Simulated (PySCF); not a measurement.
# Run report: C₃H₉N, NMR shielding calculation

The run: NMR shielding calculation of C₃H₉N (1-Propanamine). Method and program: GIAO PBE0/pcSseg-2 NMR shielding, non-relativistic, gas phase (PySCF 2.14.0).

The geometry comes from this level: PBE0-D3(BJ)/def2-TZVP. Figures and captions count atoms from 1; the log counts them from 0 in places.

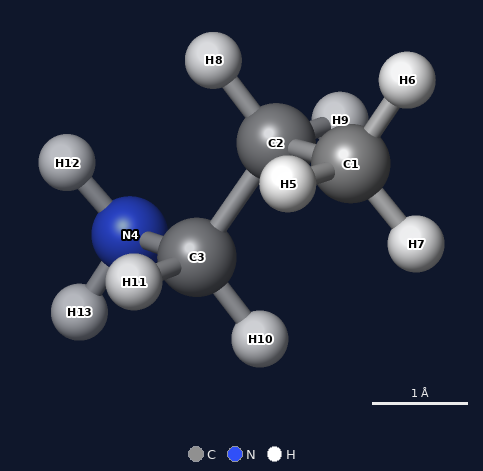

Figure 1. The structure (ball-and-stick view, seen at a tilt; atoms are numbered from 1 in the order of the input). Bond lengths as drawn: C–C 1.52 Å, C–H 1.09 to 1.10 Å, C–N 1.45 Å and H–N 1.01 Å.

### Summary

- outcome: converged
- total energy: −174.340924 hartree
- HOMO: −6.82 eV
- LUMO: 0.66 eV
- dipole moment: 1.22 D
- isotropic shielding, C: 134.9 to 171.9 ppm
- isotropic shielding, N: 226.1 ppm
- isotropic shielding, H: 28.6 to 31.3 ppm
- hardware: 2 CPU threads, shared host
- wall time: 43 s (CPU time 1.7 min)
- peak memory: 1.7 GiB

### Input file
```
{"job": {"kind": "nmr", "xc": "PBE0", "basis": "pcSseg-2"}, "charge": 0, "multiplicity": 1}
C     -1.674525    -0.229843    -0.703624
C     -0.347626    -0.564063    -0.046242
C      0.725388     0.467415    -0.337095
N      1.987069     0.090083     0.279345
H     -2.057782     0.734467    -0.358324
H     -2.431436    -0.984900    -0.482108
H     -1.572054    -0.172895    -1.790888
H     -0.483285    -0.640135     1.039672
H      0.012072    -1.542069    -0.379827
H      0.881791     0.523066    -1.420023
H      0.357365     1.459364    -0.025109
H      1.894441     0.077422     1.288004
H      2.711681     0.760926     0.058069
```

The first line tells a small driver script what to run in PySCF; the rest is the geometry in Å.

Command:
```bash
OMP_NUM_THREADS=2 python <driver script> task.json out
```

### The program's output
```
coarse grid: 9904 points
cycle   1  E = -174.2899181487  dE =  1.770e-01  |g| = 4.335e-01  |ddm| = 2.155e+00
cycle   2  E = -174.2705928863  dE =  1.933e-02  |g| = 5.310e-01  |ddm| = 8.851e-01
cycle   3  E = -174.3372471028  dE = -6.665e-02  |g| = 3.829e-02  |ddm| = 5.118e-01
cycle   4  E = -174.3374385831  dE = -1.915e-04  |g| = 2.131e-02  |ddm| = 3.625e-02
cycle   5  E = -174.3375364097  dE = -9.783e-05  |g| = 4.094e-03  |ddm| = 1.752e-02
cycle   6  E = -174.3375399889  dE = -3.579e-06  |g| = 7.870e-04  |ddm| = 3.293e-03
final grid: 92968 points
cycle   7  E = -174.3409061689  dE = -8.981e-05  |g| = 8.444e-03  |ddm| = 3.990e-02
cycle   8  E = -174.3408985743  dE =  7.595e-06  |g| = 1.015e-02  |ddm| = 1.411e-02
cycle   9  E = -174.3409236710  dE = -2.510e-05  |g| = 4.777e-04  |ddm| = 8.001e-03
cycle  10  E = -174.3409237009  dE = -2.987e-08  |g| = 2.860e-04  |ddm| = 5.392e-04
cycle  11  E = -174.3409237180  dE = -1.716e-08  |g| = 5.307e-05  |ddm| = 2.291e-04
cycle  12  E = -174.3409237186  dE = -5.843e-10  |g| = 1.328e-05  |ddm| = 4.934e-05
```

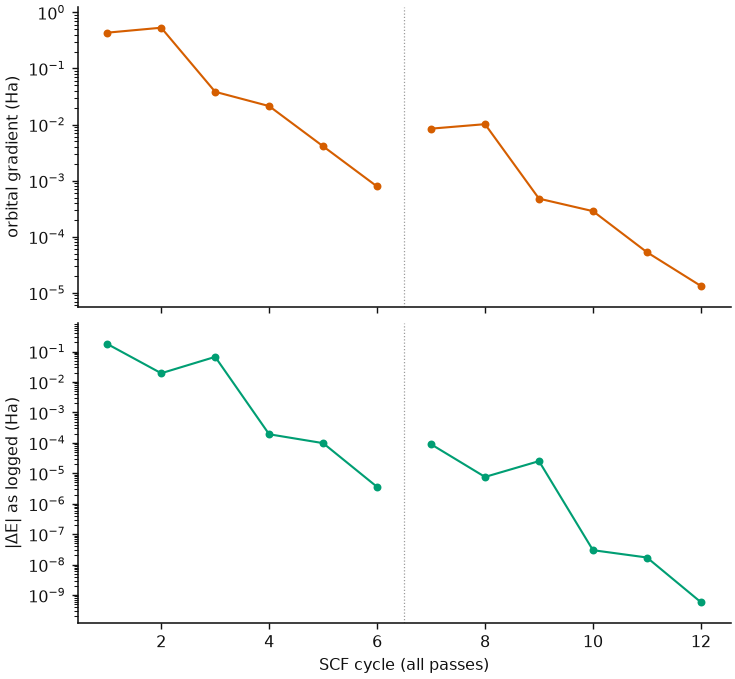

Figure 2. Convergence of the self-consistent field: orbital gradient and size of the energy change against the SCF cycle. The dotted line marks the change from a coarse to the final integration grid. The first 6 cycles use a coarse grid, the final grid takes over at cycle 7, and the field converges after 12 cycles in all.

```
converged SCF energy = -174.3409237186

GIAO shielding tensors (ppm)
atom      isotropic    diamagn.    paramagn.     s11        s22        s33       span
  0 C      171.895     239.891     -67.996    162.197    165.728    187.761     25.565
  1 C      155.026     241.517     -86.491    139.785    154.480    170.814     31.029
  2 C      134.889     240.010    -105.121    113.782    128.965    161.921     48.140
  3 N      226.052     309.240     -83.189    189.280    236.048    252.828     63.548
  4 H       30.689      29.865       0.824     26.648     28.765     36.653     10.004
  5 H       30.384      28.353       2.030     26.057     27.808     37.288     11.231
  6 H       30.753      29.312       1.441     26.712     28.766     36.781     10.069
  7 H       30.275      31.858      -1.583     25.875     30.216     34.732      8.857
  8 H       29.861      30.687      -0.826     25.736     29.233     34.613      8.877
  9 H       29.034      30.863      -1.828     24.784     29.546     32.773      7.988
 10 H       28.591      31.781      -3.190     23.226     29.394     33.152      9.926
 11 H       31.292      31.489      -0.197     24.531     29.683     39.662     15.132
 12 H       30.749      30.132       0.617     23.540     27.734     40.973     17.433
```

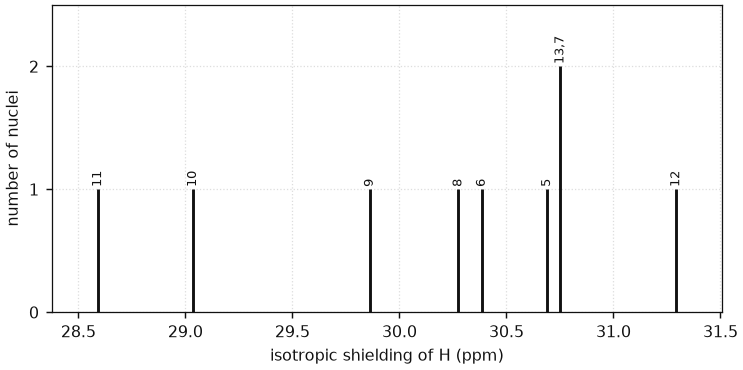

Figure 3. Isotropic shieldings of the hydrogen nuclei in this fixed geometry, labelled by atom number; shielding grows to the right, so chemical shift grows to the left. The least shielded is H11 (28.6 ppm), the most shielded H12 (31.3 ppm).

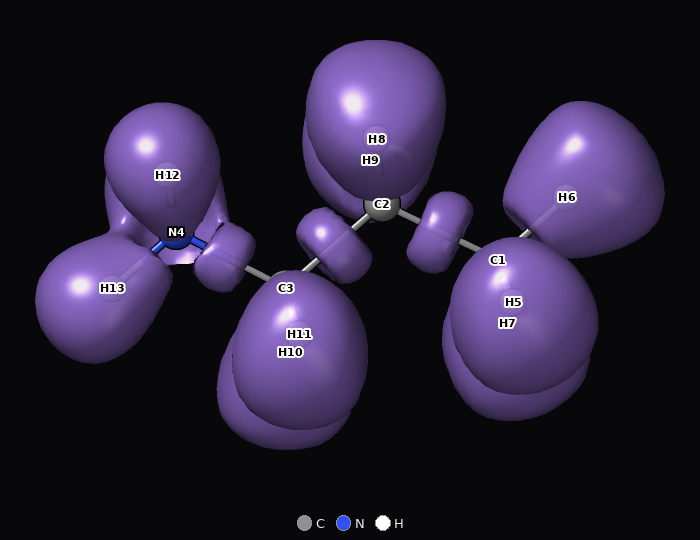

Figure 4. Isosurface of the ELF at 0.75 (purple), seen face on. Only the valence region is drawn (cores and ρ < 0.01 e/Å³ removed). Profiles from the grid: C–N (1.45 Å): the ELF peaks at about 0.95 between the atoms, which marks a covalent bond. C–C (1.52 Å): the ELF peaks at about 0.95 between the atoms, which marks a covalent bond.

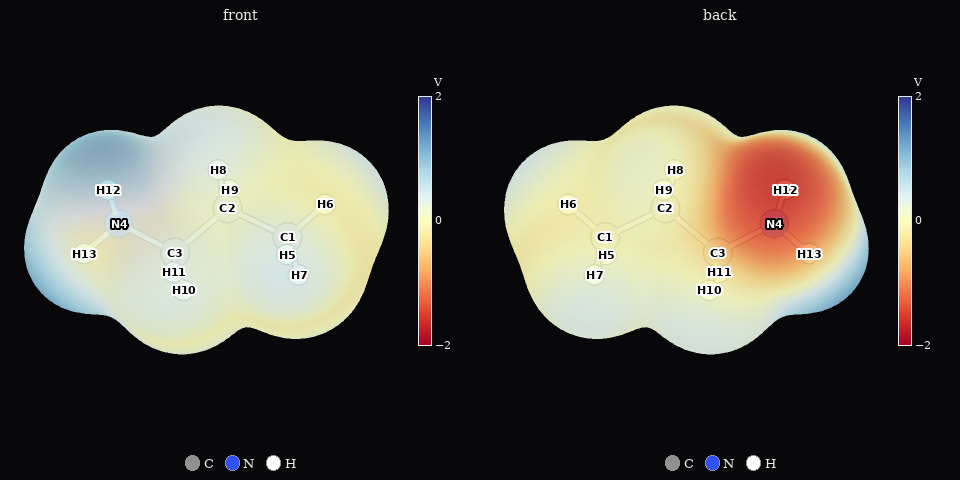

Figure 5. The electrostatic potential painted on the density surface at 0.001 e/bohr³, seen at a tilt and from behind; the colour scale runs from red (negative) to blue (positive). A positive charge is drawn to the negative regions and a negative charge to the positive ones. Its dipole moment is 1.22 D.

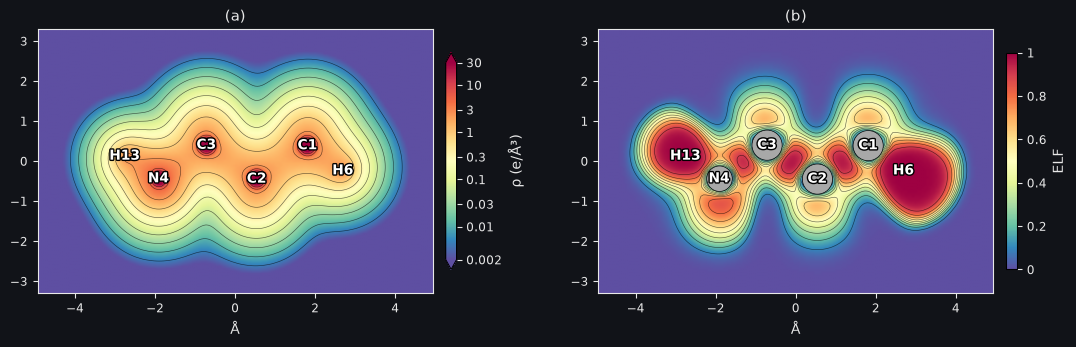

Figure 6. (a) total electron density; (b) electron localisation function on the plane of atoms C1, C2 and C3. Grey discs, where drawn, cover atomic cores. C–C (1.52 Å): ρ is about 1.7 e/Å³ halfway; the ELF peaks at about 0.95 between the atoms (a shared electron pair). N–H (1.01 Å): ρ is about 2.9 e/Å³ halfway, with its minimum of 2.4 e/Å³ about 0.7 Å from N; the ELF climbs to about 1 towards the hydrogen, as it does in any bond to H (a covalent bond by its length).

Hardware: 2 threads of AMD EPYC. The machine was shared with other jobs.
